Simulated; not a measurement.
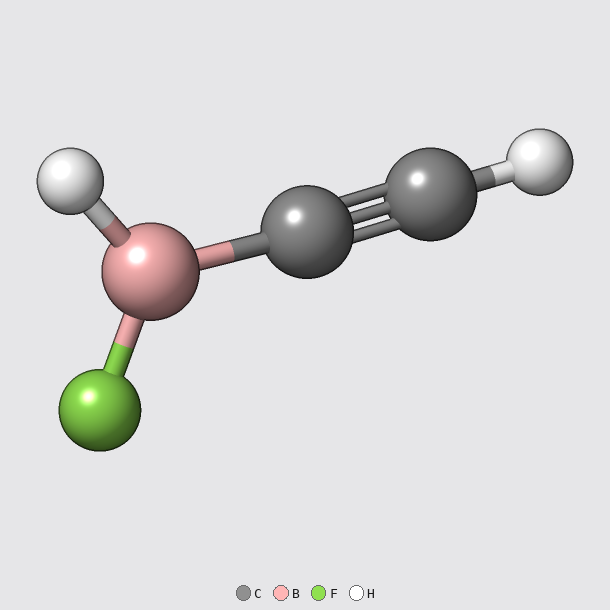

Rendered structure (ball-and-stick style).

Identify the structure.

Formula C2H2BF. SMILES: `C#CBF`. It has no ring. Among its groups: alkyne, B–H bond. This geometry has Cs symmetry. All atoms lie on one plane. Coordination: 2 C linear; 1 B trigonal planar.

The parts below concern this one geometry. Atoms keep their numbers from picture to picture. The geometry was computed by an optimisation with PBE0-D4/def2-TZVP.

Shape

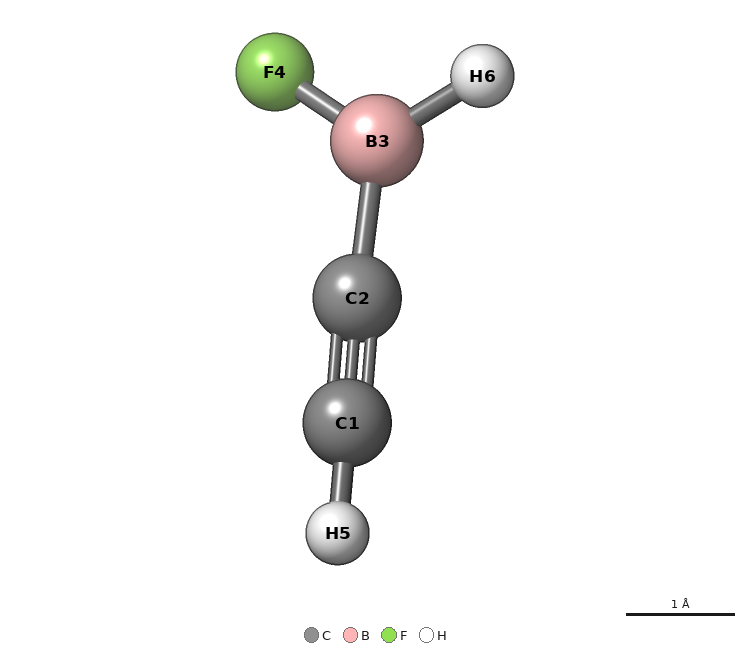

Give these bond angles: C2–C1–H5, C1–C2–B3, C2–B3–F4, C2–B3–H6, F4–B3–H6.

```json
{"angle": "C2–C1–H5", "degrees": "179.5"}
{"angle": "C1–C2–B3", "degrees": "177.2"}
{"angle": "C2–B3–F4", "degrees": "119.6"}
{"angle": "C2–B3–H6", "degrees": "122.2"}
{"angle": "F4–B3–H6", "degrees": "118.2"}
```

Thermal motion

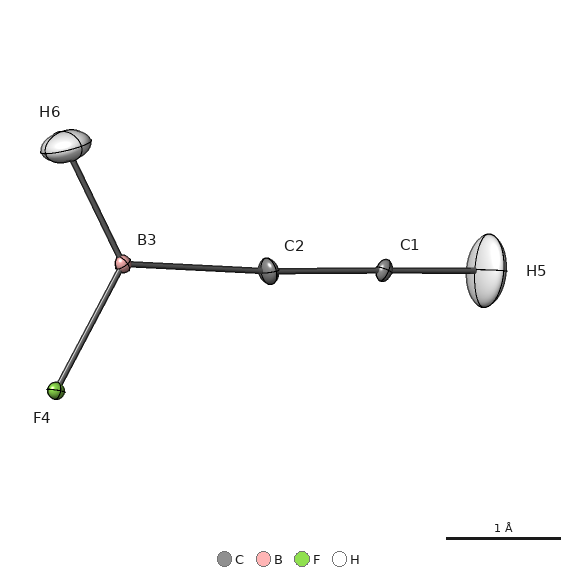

Displacement ellipsoids at the 50 % level, from the internal vibrations of the free molecule (harmonic, no overall translation or rotation; no half-axis is drawn under 0.075 Å). Vibrations computed with RKS PBE0-D4/def2-TZVP. Temperature: 298 K.

Give the displacement parameters, one line for each set of equivalent atoms.

```
atom  U_eq (Å²)   rms amplitudes (Å)
  C1     0.0023  0.029, 0.041, 0.066
  C2     0.0046  0.032, 0.076, 0.083
  B3     0.0015  0.030, 0.031, 0.052
  F4     0.0012  0.009, 0.020, 0.055
  H5     0.0279  0.076, 0.185, 0.209
  H6     0.0184  0.088, 0.143, 0.164
```

Dipole moment

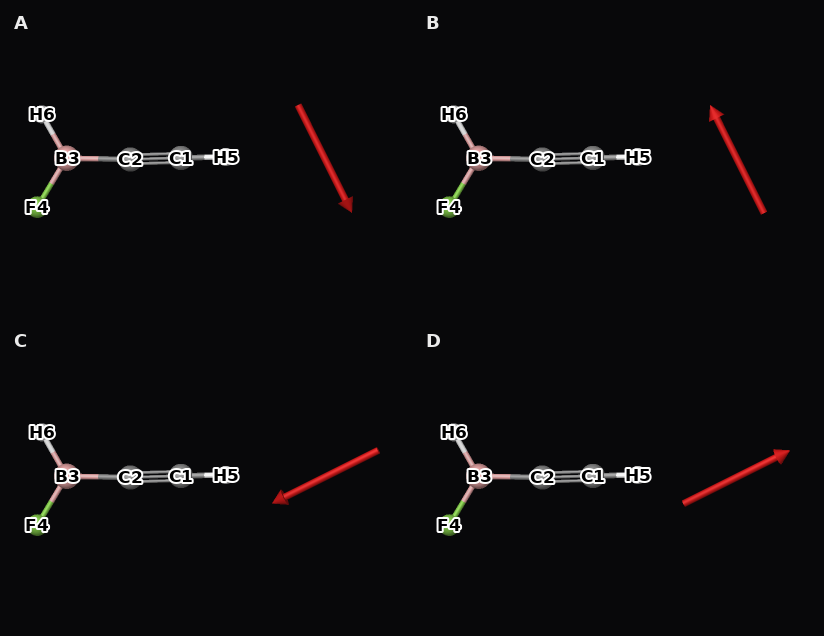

The same molecule four times, each with an arrow. Level of theory: RKS ωB97M-V/def2-TZVPP.

**Which arrow points along the dipole moment, from the negative to the positive end?**

D. The dipole moment is 1.54 D; it points from the side of F4 to the side of H5 (the outermost atoms at the two ends).

Vibrations

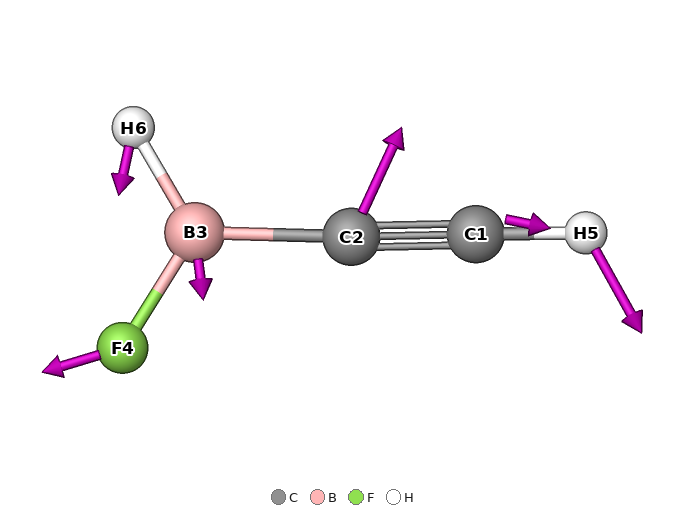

The arrows show one normal mode. Harmonic vibrations computed with RKS PBE0-D4/def2-TZVP at a stationary point of the same level.

**Describe the motion.**

Mostly C–B–F bending.

**At what wavenumber does it lie?**

526 cm⁻¹; it is mode 3 of 12 counted from the lowest.

Charges

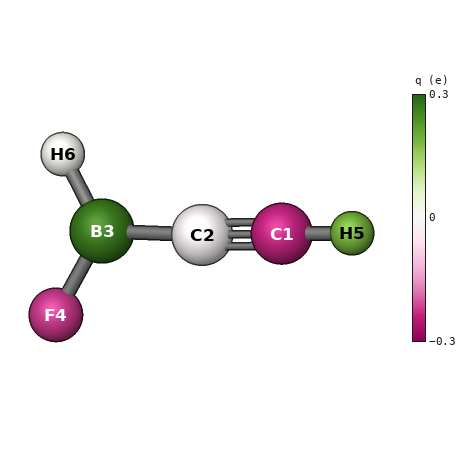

Atoms are coloured by their Mulliken charges. Method: RKS PBE0-D4/def2-TZVP.

Give the Mulliken charges atom by atom.

```
atom  value (e)
  C1      −0.23
  C2      −0.01
  B3       0.27
  F4      −0.22
  H5       0.19
  H6       0.01
```

Mulliken values depend strongly on the basis set and can even reverse the polarity of a bond.

Wall times with 6 atoms in the input: wB97M-V/def2-TZVPP single point, 4.1 s; PBE0-D4/def2-TZVP relaxation, 8.5 s; PBE0-D4/def2-TZVP vibrational analysis, 37 s. They ran on 2 threads (processor not recorded). This isn't a like-for-like benchmark. The program was a development build.
